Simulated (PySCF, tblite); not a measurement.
# C4H8O2: protonation, NMR shifts, electronic excitations, part 2 of 3

tblite 0.8.0 and PySCF 2.14.0. Atoms count from 0.

## Step 9: Geometry optimisation at PBE0-D3(BJ)/def2-SVP

This step treats C4H9O2+, `CCC(=[OH+])OC`.

Job settings and geometry (Å):

```
{"job": {"xc": "PBE0", "basis": "def2-SVP", "d3": "d3bj", "grid": 1, "kind": "geom"}, "charge": 1, "multiplicity": 1}
C     -2.281341     0.221725    -0.598348
C     -1.107047    -0.516381     0.031715
C      0.204206     0.128757    -0.208423
O      0.226654     1.201906    -0.903299
O      1.234910    -0.428597     0.294499
C      2.563669     0.096548     0.134491
H     -2.171930     0.284120    -1.676915
H     -2.369388     1.228913    -0.202228
H     -3.200378    -0.312149    -0.379045
H     -1.048254    -1.544995    -0.342005
H     -1.241791    -0.612447     1.115059
H      3.211453    -0.598113     0.666723
H      2.652802     1.086385     0.588111
H      2.853923     0.118539    -0.918387
H      1.090511     1.628891    -1.063742
```

The program printed:

```text
step   0  E = -307.45758379  max force = 0.011248
step   1  E = -307.45894921  max force = 0.002556
step   2  E = -307.45896419  max force = 0.003455
step   3  E = -307.45903037  max force = 0.000669
step   4  E = -307.45903982  max force = 0.000594
step   5  E = -307.45905724  max force = 0.000824
step   6  E = -307.45906980  max force = 0.000796
step   7  E = -307.45907719  max force = 0.000340
optimisation converged
```

Wall time 44 s (1 thread of Arm Neoverse V1, shared host); peak memory 0.58 GiB.

Relaxation path:

```csv
step,energy from step 0 (eV),largest force component (eV/Å)
0,0.0000,0.5784
1,-0.0372,0.1314
2,-0.0376,0.1777
3,-0.0394,0.0344
4,-0.0396,0.0305
5,-0.0401,0.0424
6,-0.0404,0.0409
7,-0.0406,0.0175
```

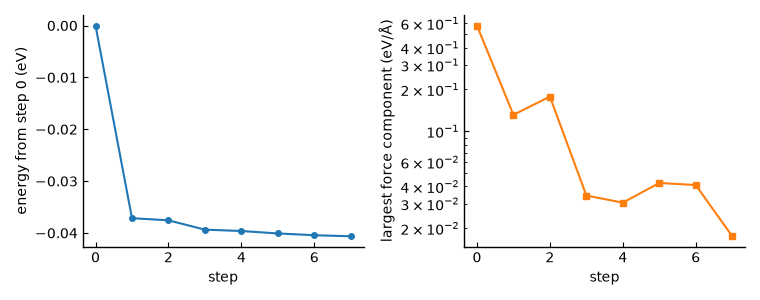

Energy and force, step by step.

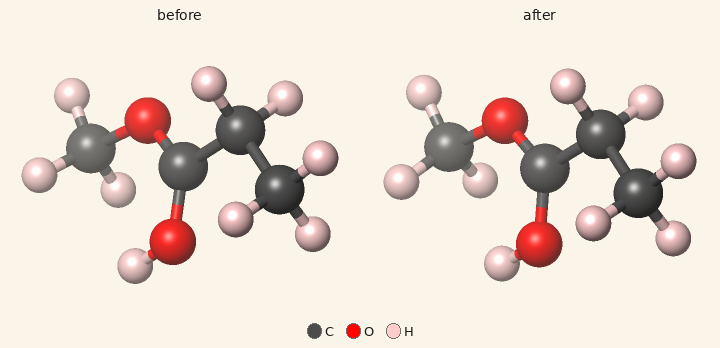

Before and after, at one scale.

Close pairs (by a distance rule), those that changed most:

```csv
bond,before (Å),after (Å),change (Å)
C0–H7,1.086,1.099,+0.013
C0–H6,1.086,1.098,+0.013
C0–H8,1.085,1.098,+0.012
C1–H9,1.096,1.108,+0.012
C1–H10,1.096,1.105,+0.009
C5–H12,1.092,1.101,+0.008
C5–H13,1.092,1.100,+0.008
C0–C1,1.523,1.517,-0.006
```

The next job starts from the end point, and lists it.

```
                         at the end point                value
  point group (found at 0.08 Å tolerance)                   C1
rotational constants (GHz, main isotopes)  9.193, 2.105, 1.774
```

## Step 10: Harmonic vibrations (C4H9O2+): PBE0-D3(BJ)/def2-SVP

Job settings and geometry (Å):

```
{"job": {"xc": "PBE0", "basis": "def2-SVP", "d3": "d3bj", "grid": 2, "kind": "hessian"}, "charge": 1, "multiplicity": 1}
C     -2.299533     0.276528    -0.595484
C     -1.127345    -0.475627     0.006008
C      0.203891     0.111831    -0.239852
O      0.305445     1.093376    -1.055947
O      1.203668    -0.391078     0.367011
C      2.553668     0.092268     0.200980
H     -2.224917     0.338491    -1.689683
H     -2.376156     1.295684    -0.192037
H     -3.228343    -0.254197    -0.350104
H     -1.057355    -1.512819    -0.376089
H     -1.206580    -0.598425     1.100848
H      3.166354    -0.524122     0.866127
H      2.615073     1.144946     0.516350
H      2.878133    -0.053998    -0.840309
H      1.205932     1.438809    -1.190916
```

The program printed:

```text
coarse grid: 12096 points
cycle   1  E = -307.3024731208  dE =  1.079e+00  |g| = 7.115e-01  |ddm| = 3.756e+00
cycle   2  E = -307.2217605191  dE =  8.071e-02  |g| = 9.873e-01  |ddm| = 1.380e+00
cycle   3  E = -307.4034353382  dE = -1.817e-01  |g| = 8.608e-02  |ddm| = 7.816e-01
cycle   4  E = -307.4047777745  dE = -1.342e-03  |g| = 3.019e-02  |ddm| = 9.060e-02
cycle   5  E = -307.4049780620  dE = -2.003e-04  |g| = 8.086e-03  |ddm| = 3.128e-02
cycle   6  E = -307.4049882998  dE = -1.024e-05  |g| = 4.011e-03  |ddm| = 8.586e-03
cycle   7  E = -307.4049913995  dE = -3.100e-06  |g| = 4.815e-04  |ddm| = 3.290e-03
final grid: 115600 points
cycle   8  E = -307.4590884306  dE = -2.004e-05  |g| = 1.120e-02  |ddm| = 2.537e-02
cycle   9  E = -307.4590656571  dE =  2.277e-05  |g| = 1.580e-02  |ddm| = 1.988e-02
cycle  10  E = -307.4591139173  dE = -4.826e-05  |g| = 1.601e-03  |ddm| = 1.172e-02
cycle  11  E = -307.4591144583  dE = -5.410e-07  |g| = 2.890e-04  |ddm| = 1.396e-03
cycle  12  E = -307.4591144711  dE = -1.280e-08  |g| = 1.156e-04  |ddm| = 2.885e-04
cycle  13  E = -307.4591144736  dE = -2.505e-09  |g| = 2.482e-05  |ddm| = 9.990e-05
cycle  14  E = -307.4591144737  dE = -1.264e-10  |g| = 5.787e-06  |ddm| = 2.606e-05
cycle  15  E = -307.4591144737  dE = -8.754e-12  |g| = 7.248e-07  |ddm| = 6.511e-06
converged SCF energy = -307.4591144737

mode    cm-1
  1      10.0
  2     123.8
  3     161.4
  4     205.6
  5     236.2
  6     302.5
  7     452.6
  8     526.6
  9     630.8
 10     672.3
 11     803.3
 12     871.4
 13     972.0
 14    1027.1
 15    1094.0
 16    1112.5
 17    1154.1
 18    1154.8
 19    1212.7
 20    1261.3
 21    1334.8
 22    1382.6
 23    1412.0
 24    1432.7
 25    1452.7
 26    1468.9
 27    1470.8
 28    1475.5
 29    1571.1
 30    1672.4
 31    3052.9
 32    3067.1
 33    3087.3
 34    3104.9
 35    3185.8
 36    3189.4
 37    3196.8
 38    3239.3
 39    3748.5
ZPE 344.107  H(298)-E 366.719  G(298)-E 260.613 kJ/mol  S 355.88 J/(mol K)
```

Wall time 5.3 min (1 thread of Arm Neoverse V1, shared host); peak memory 1.9 GiB.

Zero-point energy 344.11 kJ/mol (xTB gave 329.35).

## Step 11: Single point (C₄H₉O₂+): wB97X-D3(BJ)/def2-TZVP

Geometry: PBE0-D3(BJ)/def2-SVP.

The job, as its differences from that of step 10:

```diff
@@ -1,2 +1,2 @@
-{"job": {"xc": "PBE0", "basis": "def2-SVP", "d3": "d3bj", "grid": 2, "kind": "hessian"}, "charge": 1, "multiplicity": 1}
+{"job": {"kind": "sp", "xc": "wB97X", "basis": "def2-TZVP", "d3": "d3bj", "grid": 2}, "charge": 1, "multiplicity": 1}
 C     -2.299533     0.276528    -0.595484
```

The program printed:

```text
coarse grid: 12096 points
cycle   1  E = -308.1403510047  dE =  1.379e+00  |g| = 7.789e-01  |ddm| = 2.629e+00
cycle   2  E = -308.1727299833  dE = -3.238e-02  |g| = 7.627e-01  |ddm| = 8.639e-01
cycle   3  E = -308.2672950044  dE = -9.457e-02  |g| = 7.342e-02  |ddm| = 3.492e-01
cycle   4  E = -308.2682649196  dE = -9.699e-04  |g| = 2.497e-02  |ddm| = 7.227e-02
cycle   5  E = -308.2683962778  dE = -1.314e-04  |g| = 5.604e-03  |ddm| = 3.013e-02
cycle   6  E = -308.2684033095  dE = -7.032e-06  |g| = 2.717e-03  |ddm| = 7.333e-03
final grid: 115600 points
cycle   7  E = -308.2594569308  dE = -5.629e-05  |g| = 7.560e-03  |ddm| = 3.309e-02
cycle   8  E = -308.2594552580  dE =  1.673e-06  |g| = 8.412e-03  |ddm| = 7.507e-03
cycle   9  E = -308.2594663288  dE = -1.107e-05  |g| = 7.193e-04  |ddm| = 3.945e-03
cycle  10  E = -308.2594664167  dE = -8.792e-08  |g| = 3.323e-04  |ddm| = 6.018e-04
cycle  11  E = -308.2594664383  dE = -2.164e-08  |g| = 7.862e-05  |ddm| = 2.691e-04
cycle  12  E = -308.2594664397  dE = -1.378e-09  |g| = 2.667e-05  |ddm| = 6.532e-05
converged SCF energy = -308.2594664397
```

Wall time 13 s (1 thread of Arm Neoverse V1, shared host); peak memory 1 GiB.

## Step 12: Single point (C₄H₈O₂): wB97X-D3(BJ)/def2-TZVP in diethylether

Geometry: PBE0-D3(BJ)/def2-SVP.

Job settings and geometry (Å):

```
{"job": {"kind": "sp", "xc": "wB97X", "basis": "def2-TZVP", "d3": "d3bj", "grid": 2, "solvent": "diethylether"}, "charge": 0, "multiplicity": 1}
C     -2.239355     0.221185    -0.588342
C     -1.077759    -0.518798     0.042802
C      0.249475     0.147397    -0.207400
O      0.418799     1.157343    -0.838571
O      1.250939    -0.531184     0.368506
C      2.546174     0.010920     0.187479
H     -2.112002     0.299442    -1.677519
H     -2.312904     1.246233    -0.197686
H     -3.188613    -0.295364    -0.386618
H     -0.998431    -1.554479    -0.328090
H     -1.194495    -0.615877     1.135160
H      3.238345    -0.659942     0.709687
H      2.610977     1.025595     0.607952
H      2.804026     0.066023    -0.880822
```

The program printed:

```text
final grid: 110224 points
cycle   1  E = -307.9408611698  dE = -3.967e-04  |g| = 2.030e-02  |ddm| = 1.134e-01
cycle   2  E = -307.9408545371  dE =  6.633e-06  |g| = 2.389e-02  |ddm| = 2.850e-02
cycle   3  E = -307.9409473487  dE = -9.281e-05  |g| = 2.384e-03  |ddm| = 1.284e-02
cycle   4  E = -307.9409494052  dE = -2.057e-06  |g| = 1.237e-03  |ddm| = 5.459e-03
cycle   5  E = -307.9409497842  dE = -3.790e-07  |g| = 3.909e-04  |ddm| = 1.843e-03
cycle   6  E = -307.9409498274  dE = -4.317e-08  |g| = 8.942e-05  |ddm| = 6.766e-04
cycle   7  E = -307.9409498311  dE = -3.723e-09  |g| = 3.179e-05  |ddm| = 2.243e-04
converged SCF energy = -307.9409498311
```

It took 11 s on 1 thread of Arm Neoverse V1, shared host; peak memory 1.2 GiB.

## Step 13: Single point (C₄H₉O₂+): wB97X-D3(BJ)/def2-TZVP in diethylether

Geometry: PBE0-D3(BJ)/def2-SVP.

Job settings and geometry (Å):

```
{"job": {"kind": "sp", "xc": "wB97X", "basis": "def2-TZVP", "d3": "d3bj", "grid": 2, "solvent": "diethylether"}, "charge": 1, "multiplicity": 1}
C     -2.299533     0.276528    -0.595484
C     -1.127345    -0.475627     0.006008
C      0.203891     0.111831    -0.239852
O      0.305445     1.093376    -1.055947
O      1.203668    -0.391078     0.367011
C      2.553668     0.092268     0.200980
H     -2.224917     0.338491    -1.689683
H     -2.376156     1.295684    -0.192037
H     -3.228343    -0.254197    -0.350104
H     -1.057355    -1.512819    -0.376089
H     -1.206580    -0.598425     1.100848
H      3.166354    -0.524122     0.866127
H      2.615073     1.144946     0.516350
H      2.878133    -0.053998    -0.840309
H      1.205932     1.438809    -1.190916
```

The program printed:

```text
final grid: 115600 points
cycle   1  E = -308.3327097717  dE = -7.797e-04  |g| = 1.333e-02  |ddm| = 1.484e-01
cycle   2  E = -308.3327624464  dE = -5.267e-05  |g| = 7.867e-03  |ddm| = 3.391e-02
cycle   3  E = -308.3327741036  dE = -1.166e-05  |g| = 2.812e-03  |ddm| = 7.535e-03
cycle   4  E = -308.3327762047  dE = -2.101e-06  |g| = 9.305e-04  |ddm| = 4.958e-03
cycle   5  E = -308.3327764800  dE = -2.753e-07  |g| = 2.320e-04  |ddm| = 2.193e-03
cycle   6  E = -308.3327764934  dE = -1.341e-08  |g| = 8.324e-05  |ddm| = 3.284e-04
cycle   7  E = -308.3327764952  dE = -1.729e-09  |g| = 3.943e-05  |ddm| = 1.245e-04
converged SCF energy = -308.3327764952
```

Wall time 12 s (1 thread of Arm Neoverse V1, shared host); peak memory 1.3 GiB.

## Step 14: Single point (C4H8O2): wB97X-D3(BJ)/def2-TZVP in 1,4-dioxane

Geometry: PBE0-D3(BJ)/def2-SVP.

Job settings and geometry (Å):

```
{"job": {"kind": "sp", "xc": "wB97X", "basis": "def2-TZVP", "d3": "d3bj", "grid": 2, "solvent": "1,4-dioxane"}, "charge": 0, "multiplicity": 1}
C     -2.239355     0.221185    -0.588342
C     -1.077759    -0.518798     0.042802
C      0.249475     0.147397    -0.207400
O      0.418799     1.157343    -0.838571
O      1.250939    -0.531184     0.368506
C      2.546174     0.010920     0.187479
H     -2.112002     0.299442    -1.677519
H     -2.312904     1.246233    -0.197686
H     -3.188613    -0.295364    -0.386618
H     -0.998431    -1.554479    -0.328090
H     -1.194495    -0.615877     1.135160
H      3.238345    -0.659942     0.709687
H      2.610977     1.025595     0.607952
H      2.804026     0.066023    -0.880822
```

The program printed:

```text
final grid: 110224 points
cycle   1  E = -307.9389149871  dE = -1.654e-04  |g| = 1.374e-02  |ddm| = 7.485e-02
cycle   2  E = -307.9389072791  dE =  7.708e-06  |g| = 1.670e-02  |ddm| = 1.833e-02
cycle   3  E = -307.9389525861  dE = -4.531e-05  |g| = 1.475e-03  |ddm| = 8.999e-03
cycle   4  E = -307.9389532801  dE = -6.940e-07  |g| = 7.732e-04  |ddm| = 2.971e-03
cycle   5  E = -307.9389534316  dE = -1.514e-07  |g| = 2.651e-04  |ddm| = 1.210e-03
cycle   6  E = -307.9389534509  dE = -1.933e-08  |g| = 6.168e-05  |ddm| = 4.548e-04
cycle   7  E = -307.9389534525  dE = -1.619e-09  |g| = 2.113e-05  |ddm| = 1.363e-04
converged SCF energy = -307.9389534525
```

It took 10 s on 1 thread of Arm Neoverse V1, shared host; peak memory 1.3 GiB.

## Step 15: Single point (C₄H₉O₂+): wB97X-D3(BJ)/def2-TZVP in 1,4-dioxane

Geometry: PBE0-D3(BJ)/def2-SVP.

Job settings and geometry (Å):

```
{"job": {"kind": "sp", "xc": "wB97X", "basis": "def2-TZVP", "d3": "d3bj", "grid": 2, "solvent": "1,4-dioxane"}, "charge": 1, "multiplicity": 1}
C     -2.299533     0.276528    -0.595484
C     -1.127345    -0.475627     0.006008
C      0.203891     0.111831    -0.239852
O      0.305445     1.093376    -1.055947
O      1.203668    -0.391078     0.367011
C      2.553668     0.092268     0.200980
H     -2.224917     0.338491    -1.689683
H     -2.376156     1.295684    -0.192037
H     -3.228343    -0.254197    -0.350104
H     -1.057355    -1.512819    -0.376089
H     -1.206580    -0.598425     1.100848
H      3.166354    -0.524122     0.866127
H      2.615073     1.144946     0.516350
H      2.878133    -0.053998    -0.840309
H      1.205932     1.438809    -1.190916
```

The program printed:

```text
final grid: 115600 points
cycle   1  E = -308.3114182334  dE = -3.315e-04  |g| = 8.783e-03  |ddm| = 9.993e-02
cycle   2  E = -308.3114386863  dE = -2.045e-05  |g| = 5.215e-03  |ddm| = 2.104e-02
cycle   3  E = -308.3114436475  dE = -4.961e-06  |g| = 1.746e-03  |ddm| = 4.679e-03
cycle   4  E = -308.3114443851  dE = -7.376e-07  |g| = 5.738e-04  |ddm| = 2.799e-03
cycle   5  E = -308.3114444862  dE = -1.011e-07  |g| = 1.501e-04  |ddm| = 1.332e-03
cycle   6  E = -308.3114444916  dE = -5.446e-09  |g| = 5.325e-05  |ddm| = 2.076e-04
converged SCF energy = -308.3114444916
```

It took 11 s on 1 thread of Arm Neoverse V1, shared host; peak memory 1.3 GiB.

## Step 16: Protonation: wB97X-D3(BJ)/def2-TZVP

This step combines the energies above: geometries from PBE0-D3(BJ)/def2-SVP, zero-point and thermal terms from PBE0-D3(BJ)/def2-SVP.

Job settings and geometry (Å):

```
{"job": {"kind": "pa", "geom": {"xc": "PBE0", "basis": "def2-SVP", "d3": "d3bj", "grid": 1}, "hess": 1, "level": {"xc": "wB97X", "basis": "def2-TZVP", "d3": "d3bj", "solvents": ["diethylether", "1,4-dioxane"]}}, "charge": 0, "multiplicity": 1}
C     -2.239355     0.221185    -0.588342
C     -1.077759    -0.518798     0.042802
C      0.249475     0.147397    -0.207400
O      0.418799     1.157343    -0.838571
O      1.250939    -0.531184     0.368506
C      2.546174     0.010920     0.187479
H     -2.112002     0.299442    -1.677519
H     -2.312904     1.246233    -0.197686
H     -3.188613    -0.295364    -0.386618
H     -0.998431    -1.554479    -0.328090
H     -1.194495    -0.615877     1.135160
H      3.238345    -0.659942     0.709687
H      2.610977     1.025595     0.607952
H      2.804026     0.066023    -0.880822
```

Output (the driver's rows laid out field by field):

```text
protonation site by site, wB97X-D3(BJ)/def2-TZVP // PBE0-D3(BJ)/def2-SVP

row 1
  formula                 C4H9O2
  charge                  1
  multiplicity            1
  smiles                  CCC(=[OH+])OC
  kept                    yes
  pieces                  1
  point_group             C1
  atom                    3
  element                 O
  electronic              850.93
  enthalpy                824.45
  free_energy             794.55
  solution                diethylether 972.36, 1,4-dioxane 921.6
  share_gas               1.0
  share_solution          diethylether 1.0, 1,4-dioxane 1.0
```

Run time: 12 min. Hardware: 1 thread of Arm Neoverse V1, shared host; peak memory 1.3 GiB.

Energy given off on adding a proton (kJ/mol, gas phase, 298 K for the thermal columns):

```
site        product  electronic  enthalpy  free energy
  O3  CCC(=[OH+])OC       850.9     824.5        794.5
```

Free energies in a continuum (kJ/mol, same sign; the bare proton is left unsolvated, so these are no solution acidities or basicities): 1,4-dioxane: O3 921.6; diethylether: O3 972.4.

## Step 17: NMR shifts: GIAO PBE0/pcSseg-1

The job, as its differences from that of step 16:

```diff
@@ -1,2 +1,2 @@
-{"job": {"kind": "pa", "geom": {"xc": "PBE0", "basis": "def2-SVP", "d3": "d3bj", "grid": 1}, "hess": 1, "level": {"xc": "wB97X", "basis": "def2-TZVP", "d3": "d3bj", "solvents": ["diethylether", "1,4-dioxane"]}}, "charge": 0, "multiplicity": 1}
+{"job": {"kind": "nmr", "xc": "PBE0", "basis": "pcSseg-1", "pop": false}, "charge": 0, "multiplicity": 1}
 C     -2.239355     0.221185    -0.588342
```

With the program's defaults for keys left out, this is: GIAO PBE0/pcSseg-1 NMR shielding, non-relativistic, gas phase.

The program printed:

```text
coarse grid: 11480 points
cycle   1  E = -307.1207194557  dE =  7.740e-01  |g| = 8.700e-01  |ddm| = 3.129e+00
cycle   2  E = -306.8204290580  dE =  3.003e-01  |g| = 1.547e+00  |ddm| = 1.609e+00
cycle   3  E = -307.2514237998  dE = -4.310e-01  |g| = 2.538e-01  |ddm| = 1.182e+00
cycle   4  E = -307.2629446201  dE = -1.152e-02  |g| = 7.648e-02  |ddm| = 2.033e-01
cycle   5  E = -307.2638310301  dE = -8.864e-04  |g| = 2.115e-02  |ddm| = 4.622e-02
cycle   6  E = -307.2639276325  dE = -9.660e-05  |g| = 4.815e-03  |ddm| = 1.712e-02
cycle   7  E = -307.2639325619  dE = -4.929e-06  |g| = 9.772e-04  |ddm| = 3.748e-03
final grid: 110224 points
cycle   8  E = -307.3208667117  dE = -1.682e-05  |g| = 1.313e-02  |ddm| = 2.167e-02
cycle   9  E = -307.3208262264  dE =  4.049e-05  |g| = 1.996e-02  |ddm| = 2.004e-02
cycle  10  E = -307.3208982071  dE = -7.198e-05  |g| = 2.250e-03  |ddm| = 1.247e-02
cycle  11  E = -307.3208991336  dE = -9.265e-07  |g| = 3.903e-04  |ddm| = 1.440e-03
cycle  12  E = -307.3208991583  dE = -2.466e-08  |g| = 1.391e-04  |ddm| = 3.183e-04
cycle  13  E = -307.3208991621  dE = -3.870e-09  |g| = 1.892e-05  |ddm| = 1.090e-04
cycle  14  E = -307.3208991622  dE = -7.230e-11  |g| = 5.108e-06  |ddm| = 1.944e-05
converged SCF energy = -307.3208991622

GIAO shielding tensors (ppm)
atom      isotropic    diamagn.    paramagn.     s11        s22        s33       span
  0 C      174.792     245.101     -70.309    168.072    173.602    182.702     14.629
  1 C      156.171     249.990     -93.819    139.719    148.296    180.498     40.778
  2 C        5.492     253.325    -247.833    -93.333     41.046     68.762    162.095
  3 O     -106.093     403.687    -509.780   -415.494   -233.103    330.320    745.814
  4 O      150.293     401.544    -251.251    -38.086    230.501    258.463    296.549
  5 C      132.579     243.387    -110.808    103.575    117.682    176.480     72.905
  6 H       30.095      28.814       1.281     26.105     28.100     36.079      9.974
  7 H       30.104      29.014       1.090     26.122     28.091     36.099      9.978
  8 H       30.484      27.265       3.218     25.887     28.024     37.539     11.652
  9 H       29.100      30.688      -1.588     24.354     29.328     33.618      9.264
 10 H       29.098      30.971      -1.872     24.349     29.334     33.612      9.263
 11 H       27.793      27.817      -0.024     24.002     26.272     33.104      9.103
 12 H       27.618      28.812      -1.194     23.939     25.450     33.466      9.527
 13 H       27.612      28.586      -0.975     23.939     25.453     33.443      9.504
```

It took 9.8 s on 1 thread of Arm Neoverse V1, shared host; peak memory 0.98 GiB.

The references, computed at this level on geometries of the same kind, shield at (ppm): ¹H TMS 31.27, ¹³C TMS 184.4, ¹⁷O H2O 334.6. Their shielding less the atom's gives the shift. The references are single molecules in the gas phase, so shifts against H2O, NH3, PH3, H3PO4 or CFCl3 are not on the usual liquid scales and can be off by tens of ppm. Atoms listed in one row are averaged.

```csv
atoms,environment,σ (ppm),δ (ppm),δ scaled to CDCl3
C2,ester carbonyl carbon,5.5,178.9,173.2
C5,methyl carbon bonded to O,132.6,51.8,49.8
C1,sp3 CH2 α to a carbonyl,156.2,28.2,26.9
C0,methyl carbon,174.8,9.6,8.8
"H11, H12, H13",hydrogen on a methyl carbon bonded to O,27.67,3.59,3.62
"H9, H10",hydrogen on an sp3 CH2 α to a carbonyl,29.10,2.17,2.27
"H6, H7, H8",hydrogen on a methyl carbon,30.23,1.04,1.20
O3,ester carbonyl oxygen,-106.1,440.7,–
O4,ester alkoxy oxygen,150.3,184.3,–
```

The scaled column applies a straight-line fit of computed shieldings to shifts measured in CDCl3 (root-mean-square error 0.21 ppm for H, 2.0 ppm for C).

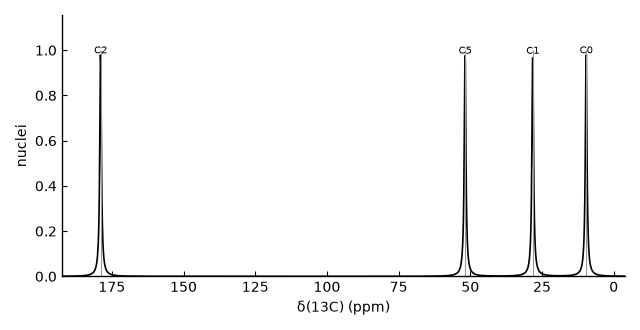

¹³C lines at the computed shifts, without couplings. Lines are broadened to a width of 0.68 ppm (Lorentzian).

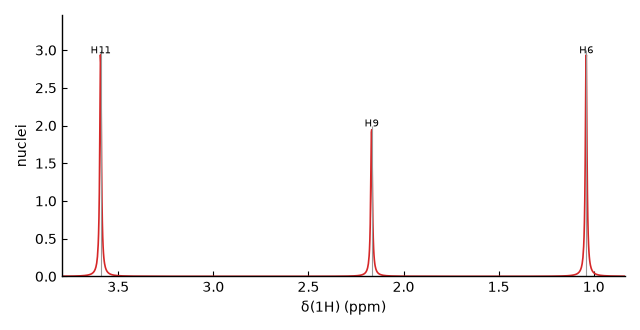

¹H lines at the computed shifts, without couplings. Lines are broadened to a width of 0.01 ppm (Lorentzian).

(Continued in part 3 of 3.)
